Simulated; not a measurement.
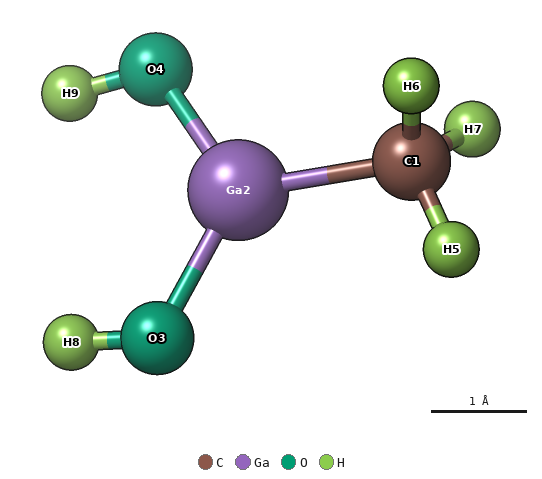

*The input geometry (ball-and-stick view, seen at a tilt; atoms are numbered from 1 in the order of the input). Sticks mark near contacts.*

Bond lengths as drawn: C–Ga 1.95 Å, C–H 1.11 Å, Ga–O 1.81 Å and H–O 0.97 Å.

## Run report: CH$_{5}$GaO$_{2}$, frequency calculation

- system: CH$_{5}$GaO$_{2}$, SMILES [CH3][Ga]([OH])[OH]
- method: PBE/def2-SVP, RKS

The geometry was optimised with PBE/def2-SVP. Figures and captions count atoms from 1; the log counts them from 0 in places.

### Output
```
Functional definition: PBE
  name "PBE"
  parameter kappa = 0.804
  parameter beta = 0.06672455060314922
  exchange = pbe_x(kappa = kappa, mu = beta*pi^2/3)
  correlation = pbe_c(beta = beta)
1089 factors; their error is unknown
mean field evaluation 1: about -57549.0146 eV, gradient 9.9e1 eV
mean field evaluation 2: about -57485.0271 eV, gradient 1.9e2 eV
mean field evaluation 4: about -57567.1644 eV, gradient 1.6e1 eV
mean field evaluation 8: about -57567.7826 eV, gradient 2.4e-1 eV
mean field evaluation 16: about -57567.7416 eV, gradient 2.0e-4 eV
mean field -57567.74156656 eV, -2115.5754817542 hartree, gradient 5.4e-5 eV, S^2 0.000000; 0 other end points of the search recorded, 0 dependent functions left out
the calculation of the forces begins
reference -57567.74160547 eV, -2115.5754831842 hartree; 29, 29 occupied and 70, 70 virtual orbitals, 1089 factors
these checks for a lower state are left out or cut short: stability, starts, cluster_reference, orbital_swaps, neighbouring_geometries, increment
1089 factors; their error is unknown
mean field -57567.74141878 eV, -2115.5754763235 hartree, gradient 2.3e-6 eV, S^2 0.000000; 0 other end points of the search recorded, 0 dependent functions left out
[... from here on the field's lines of each further geometry are left out, up to the last ...]
the calculation of the forces begins
reference -57567.74149882 eV, -2115.5754792649 hartree; 29, 29 occupied and 70, 70 virtual orbitals, 1089 factors
these checks for a lower state are left out or cut short: stability, starts, cluster_reference, orbital_swaps, neighbouring_geometries, increment
1089 factors; their error is unknown
mean field -57567.74145967 eV, -2115.5754778264 hartree, gradient 2.2e-6 eV, S^2 0.000000; 0 other end points of the search recorded, 0 dependent functions left out
the calculation of the forces begins
reference -57567.74149857 eV, -2115.5754792559 hartree; 29, 29 occupied and 70, 70 virtual orbitals, 1089 factors
WARN: phonons: modes at or below zero, which the zero-point energy, F, S and C_V leave out: 1, the lowest at -13.42 cm⁻¹. A minimum has none, and a first-order saddle one
Total energy: -57567.74160547 eV, -2115.5754831842 hartree
Atom 0 at     0.139442     0.743378    -1.391967 Å, force    -0.000177     0.000059     0.000090 eV/Å
Atom 1 at    -0.024406    -0.183315     0.320977 Å, force     0.000065     0.000017     0.000418 eV/Å
Atom 2 at     0.245810    -1.970756     0.430475 Å, force    -0.000014    -0.000027    -0.000053 eV/Å
Atom 3 at    -0.445959     0.730318     1.826917 Å, force    -0.000071    -0.000068    -0.000152 eV/Å
Atom 4 at     0.258202     0.014718    -2.215486 Å, force    -0.000199    -0.000070    -0.000090 eV/Å
Atom 5 at     1.022645     1.411773    -1.369163 Å, force     0.000101    -0.000103     0.000030 eV/Å
Atom 6 at    -0.759049     1.364369    -1.573619 Å, force     0.000197     0.000101    -0.000076 eV/Å
Atom 7 at     0.145623    -2.329567     1.330586 Å, force     0.000162     0.000103    -0.000055 eV/Å
Atom 8 at    -0.493907     0.172982     2.624380 Å, force    -0.000065    -0.000012    -0.000113 eV/Å
Dipole moment:    -0.010563    -0.085487     0.169080 e Å
Vibrations: -13.42 141.22 162.65 184.53 257.62 351.81 558.74 657.43 674.74 701.18 707.24 766.40 808.75 1170.58 1379.16 1381.82 2992.73 3095.10 3111.74 3740.62 3742.32 cm⁻¹, zero-point energy 1.648145 eV
```

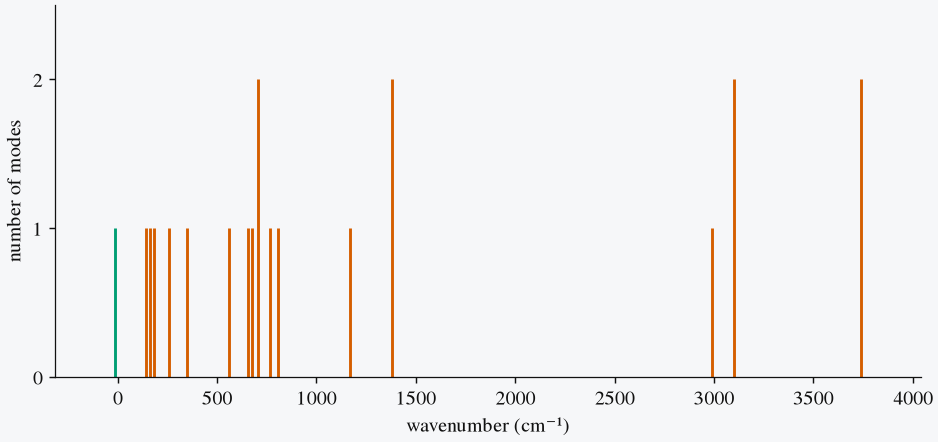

*Harmonic vibrational wavenumbers from the force constants; neighbouring modes closer than 17 cm⁻¹ are counted in one stick, and imaginary ones are drawn at negative wavenumbers.*

21 modes from 13i to 3742 cm⁻¹, 1 imaginary beyond 8i (13i cm⁻¹): not a clean minimum; so soft a mode can be a shallow saddle, an incomplete relaxation or noise of the force constants.

The run was set up as follows.

### The input
```yaml
crystal:
  periodic: [false, false, false]
  atoms:
    - {symbol: C, position_ang: [0.139442, 0.743378, -1.391967]}
    - {symbol: Ga, position_ang: [-0.024406, -0.183315, 0.320977]}
    - {symbol: O, position_ang: [0.245810, -1.970756, 0.430475]}
    - {symbol: O, position_ang: [-0.445959, 0.730318, 1.826917]}
    - {symbol: H, position_ang: [0.258202, 0.014718, -2.215486]}
    - {symbol: H, position_ang: [1.022645, 1.411773, -1.369163]}
    - {symbol: H, position_ang: [-0.759049, 1.364369, -1.573619]}
    - {symbol: H, position_ang: [0.145623, -2.329567, 1.330586]}
    - {symbol: H, position_ang: [-0.493907, 0.172982, 2.624380]}
basis:
  gaussian:
    orbitals: def2-SVP
hamiltonian:
  xc: {name: PBE}
phonons:
  temperatures:
    t_min: 298.15
    t_max: 298.15
    t_step: 1
```

Launch command:
```bash
dft run in.yaml --threads 1 --pin off --max-ram 3480MiB --events-out events.jsonl --progress --plain --runs-dir runs
```

### Results in brief

- outcome: converged
- total energy: −2115.575483 hartree
- basis functions: 99
- largest force: 0.000 eV/Å
- zero-point energy: 0.060568 hartree
- dipole moment: 0.91 D
- wavenumbers, lowest and highest: 13i and 3742 cm⁻¹
- hardware: 1 thread of AMD EPYC (Zen 3), 64 GiB of memory available, shared host
- wall time: 91 s
- peak memory: 0.15 GiB
